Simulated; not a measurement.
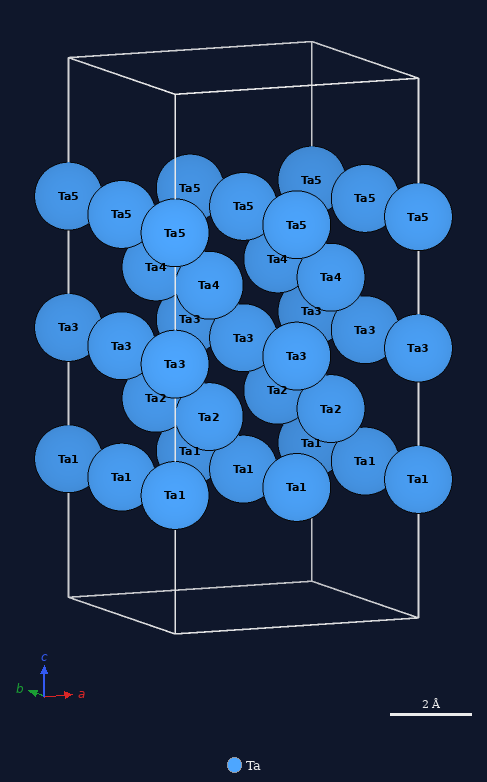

Figure 1. The structure as given in the input (spheres-only view of the 2 × 2 repeat of the cell, with the vacuum cut short, seen slightly off an axis; atoms are numbered from 1 in the order of the input).

**Run report: Ta, geometry relaxation (part 1 of 2)**

Ta (slab, 5 atoms in the cell), computed with DFT, RPBE, plane waves, PAW, no spin polarisation.

Figures and captions count atoms from 1; the log counts them from 0 in places.

Output:
```
Warning: output.stress: scf.convergence.dr2_threshold = 1e-7 eV (the SCF's general default) is looser than the 5e-10 eV advised for a printed stress (1e-10 eV for each atom of the cell: 5). What an SCF threshold leaves in a stress goes as its square root, and in the free energy as the threshold itself, and one threshold admits the most on a small cell: of the crystals measured, under no hybrid functional and no lock of the moments, on runs that ended without the residual-converged pass, on stresses that held no estimate of that error, the worst erred by over 100 MPa in a component at 1e-7 eV an atom and by under 5 at 1e-10. Every solve of this run answers to scf.convergence.dr2_threshold, and the tensor of one is reported: a single SCF on the reported geometry and on this run's grids (its basis.xc_grid and basis.ecutrho_ratio typed), with scf.convergence.dr2_threshold at 5e-10 eV or tighter, prints it and tightens no other solve. Else set scf.convergence.dr2_threshold to 5e-10 eV or tighter. The threshold is an SCF's pass mark: one that does not reach it within its budget of iterations ends unconverged, or closes short of it on a stop that the run arms, and scf.convergence.dr2_threshold's page says what that costs each kind of run
scf.n_extra_bands = 4 over 33 filled bands (N_el = 65.0): the run solves 37 bands
Engine: dft, x86_64-unknown-linux-gnu
Pseudopotentials: kind: paw
Pseudopotential: Ta, paw, valence charge 13, recommended cutoff 420 eV (normal), Ta.paw
Functional definition: RPBE
  parameter kappa = 0.804
  parameter beta = 0.06672455060314922
  exchange = rpbe_x(kappa = kappa, mu = beta*pi^2/3)
  correlation = pbe_c(beta = beta)
Crystal: 5 atoms, lattice volume = 249.470 Å³
Basis set: ecut = 420 eV, 4931 PW (Γ), exchange–correlation on 48×48×320 points (8 copies of the dense FFT grid, shifted against one another)
Bands: 37, of which v1, the nominal top of the filled ones, is band 33 counted from 1 (32 counted from 0)
Symmetry: 8 space group operations
k-points: 28 of 144
Non-local potential: Ta, projectors of the file, l = 0: 3, l = 1: 2, l = 2: 2, l = 3: 1
PAW form: soft (Blöchl's): semilocal exchange-correlation on the pseudo side does not see the compensation charge
PAW frozen core: Ta, regenerated for the run's functional, and the local potential with it (the file was generated under x = pbe(κ = 0.804, μ = 0.2195149727645171), c = pbe(β = 0.06672455060314922))
PAW one-centre angular grid: Ta, 590 points (default); XC on 64 Gauss nodes
Initial density: superposition of atomic densities (neutral atoms: chi_scale 0, normalization atom), corrected by the library's trained network
Initial wavefunctions: pseudopotential atomic-orbital guess
Functional: x = rpbe, c = pbe(β = 0.06672455060314922)
SCF iter   1: F=—  HF=-49720.635846 eV  |F-HF|=—  |Δ(HF+E_count)|=         —  Δρ=8.18e-3  dr2=2.34e0  ethr=1.77e-3  p=0.000 e·Å  D=2.91e-14 V/Å  ΔV_dip=-0.00 eV  dr2_dipole=4.46e-7  V_vac-E_F(+/−)=3.96/3.96 eV  ⟨swp⟩=9.0  Hψ=4924  notcnv=0
efield: sawtooth ramp at fractional position 0.9500 (placed from the atoms, in the widest stretch of the axis that holds none; the zero of the levels goes with the place), width 0.1000; the density the first Hamiltonian is built on has a dipole p = 0.000 e·Å; the dipole correction subtracts the counter field D = 2.91e-14 V/Å, which shifts the + side's vacuum level by -0.00 eV against the − side's; the planar-averaged density in the ramp window peaks in size at 6.6e-5 e/Å³
preconditioner: auto → LDOS  [metal: Δε(μ)=0.089 eV  Ē_g=2.950 eV  σ=0.080 eV  W_gap=0.26  n_scr=42 (ndim 8)  ℏωp=11.8 eV  f_vac=0.530  D(μ)=4.43/eV (n_scr^D=12)  β→1.0]
SCF iter   2: F=—  HF=-49720.609798 eV  |F-HF|=—  |Δ(HF+E_count)|=   2.60e-2  Δρ=6.82e-3  dr2=1.71e0  ethr=1.77e-3  p=0.000 e·Å  D=1.73e-5 V/Å  ΔV_dip=-0.00 eV  dr2_dipole=3.24e-7  V_vac-E_F(+/−)=3.67/3.67 eV  ⟨swp⟩=2.9  Hψ=1613  notcnv=0
SCF iter   3: F=—  HF=-49720.545230 eV  |F-HF|=—  |Δ(HF+E_count)|=   6.46e-2  Δρ=9.31e-4  dr2=3.20e-3  ethr=1.77e-3  p=0.000 e·Å  D=6.84e-6 V/Å  ΔV_dip=-0.00 eV  dr2_dipole=6.36e-8  V_vac-E_F(+/−)=3.79/3.79 eV  ⟨swp⟩=1.9  Hψ=1231  notcnv=0
SCF iter   4: F=—  HF=-49720.548213 eV  |F-HF|=—  |Δ(HF+E_count)|=   2.98e-3  Δρ=4.28e-4  dr2=1.97e-3  ethr=4.92e-6  p=0.000 e·Å  D=8.99e-7 V/Å  ΔV_dip=-0.00 eV  dr2_dipole=1.74e-9  V_vac-E_F(+/−)=3.81/3.81 eV  ⟨swp⟩=3.6  Hψ=2354  notcnv=0
SCF iter   5: F=—  HF=-49720.548213 eV  |F-HF|=—  |Δ(HF+E_count)|=   2.05e-7  Δρ=1.18e-4  dr2=1.21e-4  ethr=3.02e-6  p=0.000 e·Å  D=8.84e-7 V/Å  ΔV_dip=-0.00 eV  dr2_dipole=3.70e-11  V_vac-E_F(+/−)=3.82/3.82 eV  ⟨swp⟩=2.0  Hψ=1379  notcnv=0
SCF iter   6: F=—  HF=-49720.548225 eV  |F-HF|=—  |Δ(HF+E_count)|=   1.16e-5  Δρ=3.31e-5  dr2=3.29e-5  ethr=1.87e-7  p=-0.000 e·Å  D=-1.71e-8 V/Å  ΔV_dip=0.00 eV  dr2_dipole=9.41e-12  V_vac-E_F(+/−)=3.83/3.83 eV  ⟨swp⟩=2.2  Hψ=1417  notcnv=0
iter 7 did not close the SCF: its close was put off until two iterations running show no level that it waits for move by more than its bar (scf_convergence_deferred on its scf_iter line)
SCF iter   7: F=-49720.548225 eV  HF=-49720.548225 eV  |F-HF|=4.52e-7  |Δ(HF+E_count)|=   5.67e-7  Δρ=1.23e-5  dr2=7.97e-7  ethr=3.85e-9  p=0.000 e·Å  D=6.27e-8 V/Å  ΔV_dip=-0.00 eV  dr2_dipole=3.18e-11  V_vac-E_F(+/−)=3.83/3.83 eV  ⟨swp⟩=11.0  Hψ=5315  notcnv=0
iter 8 did not close the SCF: its close was put off until two iterations running show no level that it waits for move by more than its bar (scf_convergence_deferred on its scf_iter line)
SCF iter   8: F=-49720.548225 eV  HF=-49720.548225 eV  |F-HF|=3.71e-9  |Δ(HF+E_count)|=   8.41e-9  Δρ=2.91e-6  dr2=6.10e-8  ethr=1.23e-9  p=-0.000 e·Å  D=-1.27e-8 V/Å  ΔV_dip=0.00 eV  dr2_dipole=2.81e-13  V_vac-E_F(+/−)=3.83/3.83 eV  ⟨swp⟩=3.0  Hψ=4021  notcnv=0
SCF iter   9: F=-49720.548225 eV  HF=-49720.548225 eV  |F-HF|=4.29e-9  |Δ(HF+E_count)|=   3.98e-8  Δρ=1.33e-6  dr2=1.21e-8  ethr=9.38e-11  p=0.000 e·Å  D=1.87e-8 V/Å  ΔV_dip=-0.00 eV  dr2_dipole=5.59e-13  V_vac-E_F(+/−)=3.83/3.83 eV  ⟨swp⟩=2.1  Hψ=3292  notcnv=0
SCF 1 converged in 9 iterations: F = -49720.548225 eV  dr2 = 1.21e-8
  greatest PAW one-centre occupation: 0.999 electrons in one spin orbital (limit 2), on the Ta atom at site 1 (counted from 0), in its partial waves of l = 0
relax step   1: F+E_penalty+E_count = -49720.54822530 eV  Δ(F+E_penalty+E_count) = +0.000e0 eV  max|allowed force component| = 1.414e0 eV/Å  Δτ_max = 0.0000 Å  (9 SCF iters, dr2 threshold 2.50e-6 eV, accepted)
Initial density: handed on by an earlier stage of this run
Initial wavefunctions: those handed on with the density
SCF iter   1: F=—  HF=-49721.315285 eV  |F-HF|=—  |Δ(HF+E_count)|=         —  Δρ=2.68e-2  dr2=1.05e1  ethr=3.10e-3  p=0.000 e·Å  D=1.87e-8 V/Å  ΔV_dip=-0.00 eV  dr2_dipole=2.31e-9  V_vac-E_F(+/−)=4.05/4.05 eV  ⟨swp⟩=8.9  Hψ=4093  notcnv=0
efield: sawtooth ramp at fractional position 0.9500 (handed on by an earlier solve), width 0.1000; the density the first Hamiltonian is built on has a dipole p = 0.000 e·Å; the dipole correction subtracts the counter field D = 1.87e-8 V/Å, which shifts the + side's vacuum level by -0.00 eV against the − side's; the planar-averaged density in the ramp window peaks in size at 5.7e-6 e/Å³
preconditioner: auto → LDOS  [metal: Δε(μ)=0.036 eV  Ē_g=3.203 eV  σ=0.080 eV  W_gap=0.11  n_scr=42 (ndim 8)  ℏωp=11.8 eV  f_vac=0.544  D(μ)=3.42/eV (n_scr^D=10)  β→1.0]
SCF iter   2: F=—  HF=-49721.059843 eV  |F-HF|=—  |Δ(HF+E_count)|=   2.55e-1  Δρ=2.41e-2  dr2=1.03e1  ethr=3.10e-3  p=-0.000 e·Å  D=-3.47e-7 V/Å  ΔV_dip=0.00 eV  dr2_dipole=1.54e-9  V_vac-E_F(+/−)=3.71/3.71 eV  ⟨swp⟩=5.0  Hψ=2536  notcnv=0
SCF iter   3: F=—  HF=-49720.454571 eV  |F-HF|=—  |Δ(HF+E_count)|=   6.05e-1  Δρ=3.36e-3  dr2=1.44e-1  ethr=3.10e-3  p=0.000 e·Å  D=1.59e-6 V/Å  ΔV_dip=-0.00 eV  dr2_dipole=1.02e-11  V_vac-E_F(+/−)=3.62/3.62 eV  ⟨swp⟩=3.2  Hψ=1748  notcnv=0
SCF iter   4: F=—  HF=-49720.448380 eV  |F-HF|=—  |Δ(HF+E_count)|=   6.19e-3  Δρ=6.44e-4  dr2=3.08e-3  ethr=2.21e-4  p=-0.000 e·Å  D=-1.60e-7 V/Å  ΔV_dip=0.00 eV  dr2_dipole=2.51e-9  V_vac-E_F(+/−)=3.57/3.57 eV  ⟨swp⟩=2.0  Hψ=1455  notcnv=0
SCF iter   5: F=—  HF=-49720.448084 eV  |F-HF|=—  |Δ(HF+E_count)|=   2.95e-4  Δρ=2.41e-4  dr2=3.15e-4  ethr=4.73e-6  p=-0.000 e·Å  D=-8.29e-7 V/Å  ΔV_dip=0.00 eV  dr2_dipole=5.98e-10  V_vac-E_F(+/−)=3.51/3.51 eV  ⟨swp⟩=2.8  Hψ=1658  notcnv=0
SCF iter   6: F=-49720.448038 eV  HF=-49720.448048 eV  |F-HF|=9.56e-6  |Δ(HF+E_count)|=   3.65e-5  Δρ=5.87e-5  dr2=2.91e-5  ethr=1.54e-7  p=-0.000 e·Å  D=-2.09e-7 V/Å  ΔV_dip=0.00 eV  dr2_dipole=1.70e-12  V_vac-E_F(+/−)=3.50/3.50 eV  ⟨swp⟩=8.8  Hψ=5809  notcnv=0
SCF 2 converged in 6 iterations: F = -49720.448038 eV  dr2 = 2.91e-5
  greatest PAW one-centre occupation: 0.999 electrons in one spin orbital (limit 2), on the Ta atom at site 3 (counted from 0), in its partial waves of l = 0
relax step   2: F+E_penalty+E_count = -49720.44803843 eV  Δ(F+E_penalty+E_count) = +1.002e-1 eV  max|allowed force component| = 2.341e0 eV/Å  Δτ_max = 0.1948 Å  (6 SCF iters, dr2 threshold 1.00e-4 eV, rejected (line search))
SCF iter   1: F=—  HF=-49721.188608 eV  |F-HF|=—  |Δ(HF+E_count)|=         —  Δρ=1.81e-2  dr2=5.23e0  ethr=3.10e-3  p=-0.000 e·Å  D=-2.09e-7 V/Å  ΔV_dip=0.00 eV  dr2_dipole=2.73e-8  V_vac-E_F(+/−)=3.35/3.35 eV  ⟨swp⟩=6.6  Hψ=2916  notcnv=0
efield: sawtooth ramp at fractional position 0.9500 (handed on by an earlier solve), width 0.1000; the density the first Hamiltonian is built on has a dipole p = -0.000 e·Å; the dipole correction subtracts the counter field D = -2.09e-7 V/Å, which shifts the + side's vacuum level by +0.00 eV against the − side's; the planar-averaged density in the ramp window peaks in size at 4.5e-6 e/Å³
preconditioner: auto → LDOS  [metal: Δε(μ)=0.033 eV  Ē_g=3.054 eV  σ=0.080 eV  W_gap=0.10  n_scr=42 (ndim 8)  ℏωp=11.8 eV  f_vac=0.539  D(μ)=4.24/eV (n_scr^D=12)  β→1.0]
SCF iter   2: F=—  HF=-49720.990540 eV  |F-HF|=—  |Δ(HF+E_count)|=   1.98e-1  Δρ=1.26e-2  dr2=3.54e0  ethr=3.10e-3  p=-0.000 e·Å  D=-4.47e-6 V/Å  ΔV_dip=0.00 eV  dr2_dipole=1.58e-7  V_vac-E_F(+/−)=3.53/3.53 eV  ⟨swp⟩=3.2  Hψ=1797  notcnv=0
SCF iter   3: F=—  HF=-49720.804932 eV  |F-HF|=—  |Δ(HF+E_count)|=   1.86e-1  Δρ=1.69e-3  dr2=4.29e-2  ethr=3.10e-3  p=0.000 e·Å  D=2.12e-6 V/Å  ΔV_dip=-0.00 eV  dr2_dipole=4.56e-9  V_vac-E_F(+/−)=3.62/3.62 eV  ⟨swp⟩=2.4  Hψ=1481  notcnv=0
SCF iter   4: F=—  HF=-49720.799869 eV  |F-HF|=—  |Δ(HF+E_count)|=   5.06e-3  Δρ=4.61e-4  dr2=1.09e-3  ethr=6.60e-5  p=0.000 e·Å  D=2.24e-6 V/Å  ΔV_dip=-0.00 eV  dr2_dipole=4.45e-11  V_vac-E_F(+/−)=3.65/3.65 eV  ⟨swp⟩=2.2  Hψ=1629  notcnv=0
SCF iter   5: F=—  HF=-49720.799821 eV  |F-HF|=—  |Δ(HF+E_count)|=   4.77e-5  Δρ=1.04e-4  dr2=6.08e-5  ethr=1.67e-6  p=0.000 e·Å  D=1.22e-6 V/Å  ΔV_dip=-0.00 eV  dr2_dipole=2.53e-11  V_vac-E_F(+/−)=3.68/3.68 eV  ⟨swp⟩=2.1  Hψ=1644  notcnv=0
SCF iter   6: F=—  HF=-49720.799916 eV  |F-HF|=—  |Δ(HF+E_count)|=   9.46e-5  Δρ=3.46e-5  dr2=2.99e-5  ethr=9.36e-8  p=0.000 e·Å  D=3.80e-7 V/Å  ΔV_dip=-0.00 eV  dr2_dipole=1.85e-11  V_vac-E_F(+/−)=3.69/3.69 eV  ⟨swp⟩=3.2  Hψ=2198  notcnv=0
SCF iter   7: F=—  HF=-49720.799917 eV  |F-HF|=—  |Δ(HF+E_count)|=   1.93e-6  Δρ=1.57e-5  dr2=2.30e-6  ethr=4.61e-8  p=-0.000 e·Å  D=-2.80e-8 V/Å  ΔV_dip=0.00 eV  dr2_dipole=1.89e-11  V_vac-E_F(+/−)=3.70/3.70 eV  ⟨swp⟩=2.0  Hψ=1266  notcnv=0
SCF iter   8: F=—  HF=-49720.799917 eV  |F-HF|=—  |Δ(HF+E_count)|=   1.25e-7  Δρ=4.73e-6  dr2=1.26e-7  ethr=3.53e-9  p=0.000 e·Å  D=3.88e-8 V/Å  ΔV_dip=-0.00 eV  dr2_dipole=3.44e-13  V_vac-E_F(+/−)=3.70/3.70 eV  ⟨swp⟩=2.0  Hψ=1595  notcnv=0
SCF iter   9: F=-49720.799917 eV  HF=-49720.799917 eV  |F-HF|=2.08e-9  |Δ(HF+E_count)|=   8.09e-8  Δρ=1.35e-6  dr2=1.30e-8  ethr=1.54e-10  p=-0.000 e·Å  D=-7.71e-9 V/Å  ΔV_dip=0.00 eV  dr2_dipole=1.30e-13  V_vac-E_F(+/−)=3.70/3.70 eV  ⟨swp⟩=8.4  Hψ=4698  notcnv=0
SCF 3 converged in 9 iterations: F = -49720.799917 eV  dr2 = 1.30e-8
relax step   3: F+E_penalty+E_count = -49720.79991739 eV  Δ(F+E_penalty+E_count) = -2.517e-1 eV  max|allowed force component| = 4.312e-1 eV/Å  Δτ_max = 0.0948 Å  (9 SCF iters, accepted)
iter 1 solved again at ethr=1.13e-3 eV; its pass at ethr=3.10e-3 eV (dr2=7.35e-1 eV) is discarded
SCF iter   1: F=—  HF=-49720.863570 eV  |F-HF|=—  |Δ(HF+E_count)|=         —  Δρ=7.06e-3  dr2=7.03e-1  ethr=1.13e-3  p=-0.000 e·Å  D=-7.73e-9 V/Å  ΔV_dip=0.00 eV  dr2_dipole=9.88e-11  V_vac-E_F(+/−)=3.77/3.77 eV  ⟨swp⟩=1.2  Hψ=3569  notcnv=0
efield: sawtooth ramp at fractional position 0.9500 (handed on by an earlier solve), width 0.1000; the density the first Hamiltonian is built on has a dipole p = -0.000 e·Å; the dipole correction subtracts the counter field D = -7.73e-9 V/Å, which shifts the + side's vacuum level by +0.00 eV against the − side's; the planar-averaged density in the ramp window peaks in size at 7.8e-6 e/Å³
preconditioner: auto → LDOS  [metal: Δε(μ)=0.058 eV  Ē_g=3.128 eV  σ=0.080 eV  W_gap=0.18  n_scr=42 (ndim 8)  ℏωp=11.8 eV  f_vac=0.544  D(μ)=3.98/eV (n_scr^D=12)  β→1.0]
SCF iter   2: F=—  HF=-49720.842369 eV  |F-HF|=—  |Δ(HF+E_count)|=   2.12e-2  Δρ=4.66e-3  dr2=5.18e-1  ethr=1.08e-3  p=0.000 e·Å  D=5.72e-7 V/Å  ΔV_dip=-0.00 eV  dr2_dipole=3.65e-9  V_vac-E_F(+/−)=3.49/3.49 eV  ⟨swp⟩=3.1  Hψ=1532  notcnv=0
SCF iter   3: F=—  HF=-49720.818423 eV  |F-HF|=—  |Δ(HF+E_count)|=   2.39e-2  Δρ=9.84e-4  dr2=1.62e-2  ethr=7.97e-4  p=-0.000 e·Å  D=-1.67e-6 V/Å  ΔV_dip=0.00 eV  dr2_dipole=2.86e-9  V_vac-E_F(+/−)=3.63/3.63 eV  ⟨swp⟩=2.2  Hψ=1430  notcnv=0
SCF iter   4: F=—  HF=-49720.817161 eV  |F-HF|=—  |Δ(HF+E_count)|=   1.26e-3  Δρ=2.84e-4  dr2=1.79e-3  ethr=2.49e-5  p=0.000 e·Å  D=2.15e-6 V/Å  ΔV_dip=-0.00 eV  dr2_dipole=3.60e-9  V_vac-E_F(+/−)=3.62/3.62 eV  ⟨swp⟩=2.4  Hψ=1487  notcnv=0
SCF iter   5: F=—  HF=-49720.817225 eV  |F-HF|=—  |Δ(HF+E_count)|=   6.39e-5  Δρ=9.60e-5  dr2=2.52e-4  ethr=2.76e-6  p=0.000 e·Å  D=1.42e-7 V/Å  ΔV_dip=-0.00 eV  dr2_dipole=3.42e-10  V_vac-E_F(+/−)=3.62/3.62 eV  ⟨swp⟩=2.0  Hψ=1250  notcnv=0
SCF iter   6: F=—  HF=-49720.817218 eV  |F-HF|=—  |Δ(HF+E_count)|=   7.51e-6  Δρ=4.10e-5  dr2=4.27e-5  ethr=3.87e-7  p=0.000 e·Å  D=8.43e-7 V/Å  ΔV_dip=-0.00 eV  dr2_dipole=9.44e-10  V_vac-E_F(+/−)=3.62/3.62 eV  ⟨swp⟩=2.0  Hψ=1267  notcnv=0
SCF iter   7: F=-49720.817216 eV  HF=-49720.817216 eV  |F-HF|=8.57e-7  |Δ(HF+E_count)|=   1.30e-6  Δρ=7.94e-6  dr2=1.14e-6  ethr=1.79e-8  p=-0.000 e·Å  D=-1.10e-7 V/Å  ΔV_dip=0.00 eV  dr2_dipole=2.32e-10  V_vac-E_F(+/−)=3.62/3.62 eV  ⟨swp⟩=10.2  Hψ=5053  notcnv=0
SCF 4 converged in 7 iterations: F = -49720.817216 eV  dr2 = 1.14e-6
relax step   4: F+E_penalty+E_count = -49720.81721562 eV  Δ(F+E_penalty+E_count) = -1.730e-2 eV  max|allowed force component| = 2.288e-1 eV/Å  Δτ_max = 0.0973 Å  (7 SCF iters, dr2 threshold 1.16e-5 eV, accepted)
```

Timing: the run behind this (5 atoms in its input) took 35 s of wall time on 2 threads of Intel Xeon 6975P-C (Granite Rapids), with a peak memory of 0.61 GiB. Launch command: `dft run input.yaml --threads 2 --pin off --max-ram 4096MiB --backend cpu --events-out ev --progress --plain --runs-dir out`. The host was shared, so the time is rough. The program was a development build.
